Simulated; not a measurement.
# Molecular dynamics, with input and output: Si2H6O2 (part 1 of 5)

The run: molecular dynamics of Si2H6O2. Method and program: RKS PBE0/def2-SVP.

It belongs to a series of runs on one base structure; here: dynamics from the start.

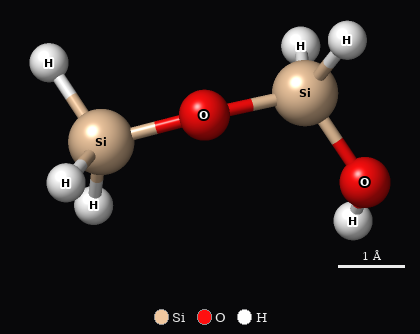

**Figure 1.** The input geometry (ball-and-stick view, seen at a tilt). Bond lengths as drawn: H–O 0.96 Å, H–Si 1.48 to 1.50 Å and O–Si 1.65 to 1.66 Å.

Results in brief

```tsv
quantity	value
outcome	finished
mean temperature over the second half	148 K
trajectory	250 steps, 62.5 fs
ensemble	nvt_langevin
temperature in the input	300.0 K
time step	0.25 fs
potential energy (last step)	−19930.4623 eV
mean-field energy (last step)	−19930.4623 eV
largest force (length of the vector) (last step)	2.222 eV/Å
hardware	2 threads of Arm Neoverse V1, 24 GiB of memory available, shared host
wall time	8.2 min (CPU time 16 min)
peak memory	0.18 GiB
```

Remarks

So short a trajectory is not equilibrated. The logged temperature at the start can lie below the typed one, since it is counted over all degrees of freedom. The temperature stays far from the 300 K of the thermostat over the second half: the run isn't equilibrated.

Input file
```yaml
crystal:
  periodic: [false, false, false]
  atoms:
    - { symbol: Si, position_ang: [0.044218, -0.090832, 0.048588] }
    - { symbol: O, position_ang: [0.06909, -0.021132, 1.702712] }
    - { symbol: H, position_ang: [-0.688908, -0.374879, 2.176121] }
    - { symbol: H, position_ang: [1.406113, 0.293389, -0.389008] }
    - { symbol: O, position_ang: [-1.033399, 0.979227, -0.599314] }
    - { symbol: Si, position_ang: [-2.525617, 1.467508, -1.116219] }
    - { symbol: H, position_ang: [-3.594551, 0.895855, -0.239092] }
    - { symbol: H, position_ang: [-2.597345, 2.955243, -1.064793] }
    - { symbol: H, position_ang: [-2.760169, 1.009284, -2.517842] }
    - { symbol: H, position_ang: [-0.332431, -1.462164, -0.412052] }
basis:
  gaussian: { orbitals: def2-SVP }
hamiltonian:
  xc: pbe0
md:
  timestep: 0.25
  n_steps: 250
  ensemble: nvt_langevin
  temperature: 300.0
  initial_velocities: maxwell_boltzmann
  seed: 872957
  friction: 0.001
```

Launch command:
```bash
dft run input.yaml --threads 2 --pin off --max-ram 3072MiB --backend cpu --events-out ev --progress --plain --runs-dir out
```

Output
```
Engine: dft, aarch64-unknown-linux-gnu
Functional definition: PBE0
  parameter a = 0.25
  parameter kappa = 0.804
  parameter beta = 0.06672455060314922
  exchange = (1 - a)*pbe_x(kappa = kappa, mu = beta*pi^2/3) + a*exact_x
  correlation = pbe_c(beta = beta)
955 factors; integrals over basis functions are off by at most 4.4e-4 eV
mean field evaluation 1: about -19924.3381 eV, gradient 6.1e1 eV
mean field evaluation 2: about -19914.0473 eV, gradient 9.6e1 eV
mean field evaluation 4: about -19930.6213 eV, gradient 3.9e0 eV
mean field evaluation 8: about -19930.6460 eV, gradient 6.5e-3 eV
mean field -19930.64601477 eV, -732.4377315657 hartree, gradient 7.6e-5 eV, S^2 0.000000; 0 other end points of the search recorded, 0 dependent functions left out
the calculation of the forces begins
reference -19930.64604390 eV, -732.4377326361 hartree; 25, 25 occupied and 69, 69 virtual orbitals, 955 factors
md step     0: t =     0.00 fs  T =   270.0 K  F+E_penalty+E_count = -19930.64601477 eV  E_kin = 0.349002 eV  (22 SCF iters)
these checks for a lower state are left out or cut short: starts, cluster_reference, orbital_swaps, neighbouring_geometries, increment
955 factors; integrals over basis functions are off by at most 4.4e-4 eV
mean field evaluation 16: about -19930.6437 eV, gradient 2.2e-5 eV
mean field -19930.64372392 eV, -732.4376473786 hartree, gradient 2.4e-5 eV, S^2 0.000000; 0 other end points of the search recorded, 0 dependent functions left out
the calculation of the forces begins
reference -19930.64375304 eV, -732.4376484485 hartree; 25, 25 occupied and 69, 69 virtual orbitals, 955 factors
md step     1: t =     0.25 fs  T =   268.8 K  F+E_penalty+E_count = -19930.64372392 eV  E_kin = 0.347453 eV  (24 SCF iters)
[... from here on the SCF iterations and repeated set-up lines of each step are left out, up to the last step ...]
md step     2: t =     0.50 fs  T =   260.5 K  F+E_penalty+E_count = -19930.63711123 eV  E_kin = 0.336688 eV  (24 SCF iters)
md step     3: t =     0.75 fs  T =   253.4 K  F+E_penalty+E_count = -19930.62677667 eV  E_kin = 0.327501 eV  (24 SCF iters)
md step     4: t =     1.00 fs  T =   244.6 K  F+E_penalty+E_count = -19930.61360441 eV  E_kin = 0.316198 eV  (24 SCF iters)
md step     5: t =     1.25 fs  T =   231.3 K  F+E_penalty+E_count = -19930.59872551 eV  E_kin = 0.298949 eV  (24 SCF iters)
md step     6: t =     1.50 fs  T =   220.3 K  F+E_penalty+E_count = -19930.58314410 eV  E_kin = 0.284706 eV  (22 SCF iters)
md step     7: t =     1.75 fs  T =   209.1 K  F+E_penalty+E_count = -19930.56801485 eV  E_kin = 0.270236 eV  (22 SCF iters)
md step     8: t =     2.00 fs  T =   201.5 K  F+E_penalty+E_count = -19930.55441750 eV  E_kin = 0.260466 eV  (22 SCF iters)
md step     9: t =     2.25 fs  T =   194.4 K  F+E_penalty+E_count = -19930.54273344 eV  E_kin = 0.251322 eV  (21 SCF iters)
md step    10: t =     2.50 fs  T =   185.4 K  F+E_penalty+E_count = -19930.53309216 eV  E_kin = 0.239654 eV  (22 SCF iters)
md step    11: t =     2.75 fs  T =   178.4 K  F+E_penalty+E_count = -19930.52527990 eV  E_kin = 0.230603 eV  (22 SCF iters)
md step    12: t =     3.00 fs  T =   173.2 K  F+E_penalty+E_count = -19930.51880047 eV  E_kin = 0.223918 eV  (22 SCF iters)
md step    13: t =     3.25 fs  T =   168.9 K  F+E_penalty+E_count = -19930.51340148 eV  E_kin = 0.218379 eV  (22 SCF iters)
md step    14: t =     3.50 fs  T =   163.2 K  F+E_penalty+E_count = -19930.50882461 eV  E_kin = 0.210925 eV  (21 SCF iters)
md step    15: t =     3.75 fs  T =   163.5 K  F+E_penalty+E_count = -19930.50463824 eV  E_kin = 0.211280 eV  (24 SCF iters)
md step    16: t =     4.00 fs  T =   159.0 K  F+E_penalty+E_count = -19930.50064513 eV  E_kin = 0.205523 eV  (24 SCF iters)
md step    17: t =     4.25 fs  T =   155.4 K  F+E_penalty+E_count = -19930.49700768 eV  E_kin = 0.200839 eV  (22 SCF iters)
md step    18: t =     4.50 fs  T =   153.8 K  F+E_penalty+E_count = -19930.49390373 eV  E_kin = 0.198855 eV  (22 SCF iters)
md step    19: t =     4.75 fs  T =   152.0 K  F+E_penalty+E_count = -19930.49133764 eV  E_kin = 0.196527 eV  (23 SCF iters)
md step    20: t =     5.00 fs  T =   149.8 K  F+E_penalty+E_count = -19930.48947372 eV  E_kin = 0.193680 eV  (22 SCF iters)
md step    21: t =     5.25 fs  T =   150.5 K  F+E_penalty+E_count = -19930.48857199 eV  E_kin = 0.194553 eV  (22 SCF iters)
md step    22: t =     5.50 fs  T =   149.8 K  F+E_penalty+E_count = -19930.48875464 eV  E_kin = 0.193627 eV  (22 SCF iters)
md step    23: t =     5.75 fs  T =   146.5 K  F+E_penalty+E_count = -19930.49006493 eV  E_kin = 0.189351 eV  (21 SCF iters)
md step    24: t =     6.00 fs  T =   148.1 K  F+E_penalty+E_count = -19930.49232161 eV  E_kin = 0.191451 eV  (21 SCF iters)
md step    25: t =     6.25 fs  T =   149.4 K  F+E_penalty+E_count = -19930.49535526 eV  E_kin = 0.193068 eV  (21 SCF iters)
md step    26: t =     6.50 fs  T =   154.3 K  F+E_penalty+E_count = -19930.49897556 eV  E_kin = 0.199407 eV  (21 SCF iters)
md step    27: t =     6.75 fs  T =   157.3 K  F+E_penalty+E_count = -19930.50277491 eV  E_kin = 0.203273 eV  (21 SCF iters)
md step    28: t =     7.00 fs  T =   161.8 K  F+E_penalty+E_count = -19930.50641389 eV  E_kin = 0.209190 eV  (22 SCF iters)
md step    29: t =     7.25 fs  T =   163.8 K  F+E_penalty+E_count = -19930.50942374 eV  E_kin = 0.211784 eV  (21 SCF iters)
md step    30: t =     7.50 fs  T =   166.9 K  F+E_penalty+E_count = -19930.51123524 eV  E_kin = 0.215778 eV  (22 SCF iters)
md step    31: t =     7.75 fs  T =   164.5 K  F+E_penalty+E_count = -19930.51133277 eV  E_kin = 0.212593 eV  (24 SCF iters)
md step    32: t =     8.00 fs  T =   164.9 K  F+E_penalty+E_count = -19930.50928991 eV  E_kin = 0.213145 eV  (24 SCF iters)
md step    33: t =     8.25 fs  T =   156.6 K  F+E_penalty+E_count = -19930.50484076 eV  E_kin = 0.202475 eV  (24 SCF iters)
md step    34: t =     8.50 fs  T =   153.5 K  F+E_penalty+E_count = -19930.49777886 eV  E_kin = 0.198402 eV  (24 SCF iters)
md step    35: t =     8.75 fs  T =   144.6 K  F+E_penalty+E_count = -19930.48799136 eV  E_kin = 0.186918 eV  (24 SCF iters)
md step    36: t =     9.00 fs  T =   136.7 K  F+E_penalty+E_count = -19930.47582101 eV  E_kin = 0.176689 eV  (24 SCF iters)
md step    37: t =     9.25 fs  T =   125.6 K  F+E_penalty+E_count = -19930.46183001 eV  E_kin = 0.162341 eV  (22 SCF iters)
md step    38: t =     9.50 fs  T =   110.6 K  F+E_penalty+E_count = -19930.44700553 eV  E_kin = 0.142919 eV  (22 SCF iters)
md step    39: t =     9.75 fs  T =    99.2 K  F+E_penalty+E_count = -19930.43243814 eV  E_kin = 0.128197 eV  (22 SCF iters)
md step    40: t =    10.00 fs  T =    89.5 K  F+E_penalty+E_count = -19930.41892684 eV  E_kin = 0.115680 eV  (23 SCF iters)
md step    41: t =    10.25 fs  T =    80.9 K  F+E_penalty+E_count = -19930.40747745 eV  E_kin = 0.104563 eV  (22 SCF iters)
md step    42: t =    10.50 fs  T =    73.9 K  F+E_penalty+E_count = -19930.39896252 eV  E_kin = 0.095554 eV  (19 SCF iters)
md step    43: t =    10.75 fs  T =    70.8 K  F+E_penalty+E_count = -19930.39384121 eV  E_kin = 0.091553 eV  (19 SCF iters)
md step    44: t =    11.00 fs  T =    70.7 K  F+E_penalty+E_count = -19930.39242386 eV  E_kin = 0.091364 eV  (19 SCF iters)
md step    45: t =    11.25 fs  T =    74.8 K  F+E_penalty+E_count = -19930.39440278 eV  E_kin = 0.096666 eV  (19 SCF iters)
md step    46: t =    11.50 fs  T =    79.6 K  F+E_penalty+E_count = -19930.39940367 eV  E_kin = 0.102931 eV  (22 SCF iters)
md step    47: t =    11.75 fs  T =    85.2 K  F+E_penalty+E_count = -19930.40691424 eV  E_kin = 0.110153 eV  (21 SCF iters)
md step    48: t =    12.00 fs  T =    90.9 K  F+E_penalty+E_count = -19930.41607345 eV  E_kin = 0.117562 eV  (21 SCF iters)
md step    49: t =    12.25 fs  T =   100.3 K  F+E_penalty+E_count = -19930.42627056 eV  E_kin = 0.129657 eV  (21 SCF iters)
md step    50: t =    12.50 fs  T =   108.7 K  F+E_penalty+E_count = -19930.43707676 eV  E_kin = 0.140453 eV  (21 SCF iters)
md step    51: t =    12.75 fs  T =   119.4 K  F+E_penalty+E_count = -19930.44806319 eV  E_kin = 0.154278 eV  (21 SCF iters)
md step    52: t =    13.00 fs  T =   130.3 K  F+E_penalty+E_count = -19930.45859493 eV  E_kin = 0.168423 eV  (24 SCF iters)
md step    53: t =    13.25 fs  T =   139.4 K  F+E_penalty+E_count = -19930.46843797 eV  E_kin = 0.180221 eV  (23 SCF iters)
md step    54: t =    13.50 fs  T =   145.3 K  F+E_penalty+E_count = -19930.47756151 eV  E_kin = 0.187838 eV  (22 SCF iters)
md step    55: t =    13.75 fs  T =   150.7 K  F+E_penalty+E_count = -19930.48586025 eV  E_kin = 0.194832 eV  (22 SCF iters)
md step    56: t =    14.00 fs  T =   154.7 K  F+E_penalty+E_count = -19930.49329037 eV  E_kin = 0.199946 eV  (22 SCF iters)
md step    57: t =    14.25 fs  T =   161.0 K  F+E_penalty+E_count = -19930.50009494 eV  E_kin = 0.208119 eV  (22 SCF iters)
md step    58: t =    14.50 fs  T =   165.9 K  F+E_penalty+E_count = -19930.50668181 eV  E_kin = 0.214454 eV  (22 SCF iters)
md step    59: t =    14.75 fs  T =   171.7 K  F+E_penalty+E_count = -19930.51293781 eV  E_kin = 0.221963 eV  (22 SCF iters)
md step    60: t =    15.00 fs  T =   178.7 K  F+E_penalty+E_count = -19930.51855483 eV  E_kin = 0.231052 eV  (22 SCF iters)
md step    61: t =    15.25 fs  T =   180.2 K  F+E_penalty+E_count = -19930.52341644 eV  E_kin = 0.232870 eV  (21 SCF iters)
md step    62: t =    15.50 fs  T =   184.4 K  F+E_penalty+E_count = -19930.52741860 eV  E_kin = 0.238331 eV  (23 SCF iters)
md step    63: t =    15.75 fs  T =   183.0 K  F+E_penalty+E_count = -19930.53021607 eV  E_kin = 0.236532 eV  (22 SCF iters)
md step    64: t =    16.00 fs  T =   180.4 K  F+E_penalty+E_count = -19930.53141100 eV  E_kin = 0.233223 eV  (24 SCF iters)
md step    65: t =    16.25 fs  T =   179.0 K  F+E_penalty+E_count = -19930.53083369 eV  E_kin = 0.231340 eV  (24 SCF iters)
md step    66: t =    16.50 fs  T =   178.7 K  F+E_penalty+E_count = -19930.52843502 eV  E_kin = 0.231034 eV  (24 SCF iters)
md step    67: t =    16.75 fs  T =   173.3 K  F+E_penalty+E_count = -19930.52411139 eV  E_kin = 0.224028 eV  (24 SCF iters)
md step    68: t =    17.00 fs  T =   169.6 K  F+E_penalty+E_count = -19930.51785260 eV  E_kin = 0.219262 eV  (24 SCF iters)
md step    69: t =    17.25 fs  T =   165.1 K  F+E_penalty+E_count = -19930.51002108 eV  E_kin = 0.213405 eV  (24 SCF iters)
md step    70: t =    17.50 fs  T =   159.3 K  F+E_penalty+E_count = -19930.50098561 eV  E_kin = 0.205926 eV  (24 SCF iters)
md step    71: t =    17.75 fs  T =   154.4 K  F+E_penalty+E_count = -19930.49119147 eV  E_kin = 0.199518 eV  (24 SCF iters)
md step    72: t =    18.00 fs  T =   147.9 K  F+E_penalty+E_count = -19930.48162295 eV  E_kin = 0.191153 eV  (22 SCF iters)
md step    73: t =    18.25 fs  T =   140.0 K  F+E_penalty+E_count = -19930.47346094 eV  E_kin = 0.180949 eV  (22 SCF iters)
md step    74: t =    18.50 fs  T =   135.7 K  F+E_penalty+E_count = -19930.46792040 eV  E_kin = 0.175419 eV  (22 SCF iters)
md step    75: t =    18.75 fs  T =   132.1 K  F+E_penalty+E_count = -19930.46589292 eV  E_kin = 0.170699 eV  (22 SCF iters)
md step    76: t =    19.00 fs  T =   131.7 K  F+E_penalty+E_count = -19930.46774266 eV  E_kin = 0.170294 eV  (22 SCF iters)
md step    77: t =    19.25 fs  T =   137.4 K  F+E_penalty+E_count = -19930.47354114 eV  E_kin = 0.177600 eV  (21 SCF iters)
md step    78: t =    19.50 fs  T =   147.1 K  F+E_penalty+E_count = -19930.48283781 eV  E_kin = 0.190202 eV  (21 SCF iters)
md step    79: t =    19.75 fs  T =   156.6 K  F+E_penalty+E_count = -19930.49475066 eV  E_kin = 0.202395 eV  (22 SCF iters)
md step    80: t =    20.00 fs  T =   167.6 K  F+E_penalty+E_count = -19930.50822981 eV  E_kin = 0.216674 eV  (22 SCF iters)
md step    81: t =    20.25 fs  T =   180.5 K  F+E_penalty+E_count = -19930.52208006 eV  E_kin = 0.233371 eV  (24 SCF iters)
md step    82: t =    20.50 fs  T =   189.0 K  F+E_penalty+E_count = -19930.53503432 eV  E_kin = 0.244248 eV  (24 SCF iters)
md step    83: t =    20.75 fs  T =   196.0 K  F+E_penalty+E_count = -19930.54604709 eV  E_kin = 0.253291 eV  (23 SCF iters)
md step    84: t =    21.00 fs  T =   203.3 K  F+E_penalty+E_count = -19930.55445012 eV  E_kin = 0.262808 eV  (24 SCF iters)
md step    85: t =    21.25 fs  T =   207.5 K  F+E_penalty+E_count = -19930.55992882 eV  E_kin = 0.268229 eV  (24 SCF iters)
md step    86: t =    21.50 fs  T =   209.7 K  F+E_penalty+E_count = -19930.56240893 eV  E_kin = 0.271012 eV  (24 SCF iters)
md step    87: t =    21.75 fs  T =   207.1 K  F+E_penalty+E_count = -19930.56210930 eV  E_kin = 0.267664 eV  (24 SCF iters)
md step    88: t =    22.00 fs  T =   205.1 K  F+E_penalty+E_count = -19930.55950966 eV  E_kin = 0.265099 eV  (24 SCF iters)
md step    89: t =    22.25 fs  T =   203.2 K  F+E_penalty+E_count = -19930.55521830 eV  E_kin = 0.262616 eV  (24 SCF iters)
md step    90: t =    22.50 fs  T =   197.2 K  F+E_penalty+E_count = -19930.54971408 eV  E_kin = 0.254961 eV  (22 SCF iters)
md step    91: t =    22.75 fs  T =   195.5 K  F+E_penalty+E_count = -19930.54342004 eV  E_kin = 0.252762 eV  (22 SCF iters)
md step    92: t =    23.00 fs  T =   191.4 K  F+E_penalty+E_count = -19930.53692525 eV  E_kin = 0.247452 eV  (22 SCF iters)
md step    93: t =    23.25 fs  T =   190.3 K  F+E_penalty+E_count = -19930.53073830 eV  E_kin = 0.245948 eV  (22 SCF iters)
md step    94: t =    23.50 fs  T =   185.4 K  F+E_penalty+E_count = -19930.52491659 eV  E_kin = 0.239625 eV  (22 SCF iters)
md step    95: t =    23.75 fs  T =   183.1 K  F+E_penalty+E_count = -19930.51951284 eV  E_kin = 0.236733 eV  (22 SCF iters)
md step    96: t =    24.00 fs  T =   177.1 K  F+E_penalty+E_count = -19930.51456906 eV  E_kin = 0.228974 eV  (22 SCF iters)
md step    97: t =    24.25 fs  T =   173.3 K  F+E_penalty+E_count = -19930.50999526 eV  E_kin = 0.224045 eV  (22 SCF iters)
md step    98: t =    24.50 fs  T =   168.2 K  F+E_penalty+E_count = -19930.50532818 eV  E_kin = 0.217425 eV  (22 SCF iters)
md step    99: t =    24.75 fs  T =   163.5 K  F+E_penalty+E_count = -19930.50021362 eV  E_kin = 0.211367 eV  (24 SCF iters)
md step   100: t =    25.00 fs  T =   160.3 K  F+E_penalty+E_count = -19930.49440361 eV  E_kin = 0.207253 eV  (24 SCF iters)
md step   101: t =    25.25 fs  T =   152.9 K  F+E_penalty+E_count = -19930.48756067 eV  E_kin = 0.197648 eV  (24 SCF iters)
md step   102: t =    25.50 fs  T =   145.3 K  F+E_penalty+E_count = -19930.47963891 eV  E_kin = 0.187852 eV  (24 SCF iters)
md step   103: t =    25.75 fs  T =   138.2 K  F+E_penalty+E_count = -19930.47088649 eV  E_kin = 0.178594 eV  (23 SCF iters)
md step   104: t =    26.00 fs  T =   129.8 K  F+E_penalty+E_count = -19930.46169414 eV  E_kin = 0.167731 eV  (24 SCF iters)
md step   105: t =    26.25 fs  T =   125.2 K  F+E_penalty+E_count = -19930.45251814 eV  E_kin = 0.161869 eV  (24 SCF iters)
md step   106: t =    26.50 fs  T =   119.9 K  F+E_penalty+E_count = -19930.44422701 eV  E_kin = 0.155014 eV  (22 SCF iters)
md step   107: t =    26.75 fs  T =   112.8 K  F+E_penalty+E_count = -19930.43789310 eV  E_kin = 0.145780 eV  (22 SCF iters)
md step   108: t =    27.00 fs  T =   112.1 K  F+E_penalty+E_count = -19930.43418641 eV  E_kin = 0.144911 eV  (21 SCF iters)
md step   109: t =    27.25 fs  T =   111.5 K  F+E_penalty+E_count = -19930.43399324 eV  E_kin = 0.144097 eV  (21 SCF iters)
md step   110: t =    27.50 fs  T =   114.1 K  F+E_penalty+E_count = -19930.43796246 eV  E_kin = 0.147427 eV  (22 SCF iters)
md step   111: t =    27.75 fs  T =   118.7 K  F+E_penalty+E_count = -19930.44585472 eV  E_kin = 0.153464 eV  (21 SCF iters)
md step   112: t =    28.00 fs  T =   127.7 K  F+E_penalty+E_count = -19930.45686010 eV  E_kin = 0.165053 eV  (21 SCF iters)
md step   113: t =    28.25 fs  T =   137.5 K  F+E_penalty+E_count = -19930.47009448 eV  E_kin = 0.177787 eV  (22 SCF iters)
md step   114: t =    28.50 fs  T =   148.3 K  F+E_penalty+E_count = -19930.48438651 eV  E_kin = 0.191699 eV  (22 SCF iters)
md step   115: t =    28.75 fs  T =   156.9 K  F+E_penalty+E_count = -19930.49818430 eV  E_kin = 0.202815 eV  (24 SCF iters)
md step   116: t =    29.00 fs  T =   164.2 K  F+E_penalty+E_count = -19930.51027475 eV  E_kin = 0.212308 eV  (24 SCF iters)
md step   117: t =    29.25 fs  T =   172.0 K  F+E_penalty+E_count = -19930.51954884 eV  E_kin = 0.222333 eV  (24 SCF iters)
md step   118: t =    29.50 fs  T =   179.2 K  F+E_penalty+E_count = -19930.52523487 eV  E_kin = 0.231639 eV  (24 SCF iters)
md step   119: t =    29.75 fs  T =   182.2 K  F+E_penalty+E_count = -19930.52696753 eV  E_kin = 0.235565 eV  (24 SCF iters)
md step   120: t =    30.00 fs  T =   178.7 K  F+E_penalty+E_count = -19930.52473524 eV  E_kin = 0.231006 eV  (24 SCF iters)
md step   121: t =    30.25 fs  T =   171.7 K  F+E_penalty+E_count = -19930.51893043 eV  E_kin = 0.221950 eV  (24 SCF iters)
md step   122: t =    30.50 fs  T =   164.6 K  F+E_penalty+E_count = -19930.51020131 eV  E_kin = 0.212704 eV  (24 SCF iters)
md step   123: t =    30.75 fs  T =   155.4 K  F+E_penalty+E_count = -19930.49927357 eV  E_kin = 0.200821 eV  (24 SCF iters)
md step   124: t =    31.00 fs  T =   144.3 K  F+E_penalty+E_count = -19930.48690260 eV  E_kin = 0.186534 eV  (23 SCF iters)
md step   125: t =    31.25 fs  T =   136.8 K  F+E_penalty+E_count = -19930.47417793 eV  E_kin = 0.176809 eV  (22 SCF iters)
md step   126: t =    31.50 fs  T =   127.1 K  F+E_penalty+E_count = -19930.46215720 eV  E_kin = 0.164269 eV  (21 SCF iters)
md step   127: t =    31.75 fs  T =   115.8 K  F+E_penalty+E_count = -19930.45163311 eV  E_kin = 0.149659 eV  (21 SCF iters)
md step   128: t =    32.00 fs  T =   109.9 K  F+E_penalty+E_count = -19930.44310338 eV  E_kin = 0.142023 eV  (21 SCF iters)
md step   129: t =    32.25 fs  T =   104.3 K  F+E_penalty+E_count = -19930.43707825 eV  E_kin = 0.134833 eV  (21 SCF iters)
md step   130: t =    32.50 fs  T =   100.3 K  F+E_penalty+E_count = -19930.43397231 eV  E_kin = 0.129622 eV  (21 SCF iters)
md step   131: t =    32.75 fs  T =    99.4 K  F+E_penalty+E_count = -19930.43366196 eV  E_kin = 0.128447 eV  (21 SCF iters)
md step   132: t =    33.00 fs  T =    99.5 K  F+E_penalty+E_count = -19930.43569596 eV  E_kin = 0.128658 eV  (21 SCF iters)
md step   133: t =    33.25 fs  T =   103.1 K  F+E_penalty+E_count = -19930.43965814 eV  E_kin = 0.133280 eV  (22 SCF iters)
md step   134: t =    33.50 fs  T =   107.3 K  F+E_penalty+E_count = -19930.44478569 eV  E_kin = 0.138696 eV  (22 SCF iters)
md step   135: t =    33.75 fs  T =   112.6 K  F+E_penalty+E_count = -19930.45010060 eV  E_kin = 0.145543 eV  (24 SCF iters)
```
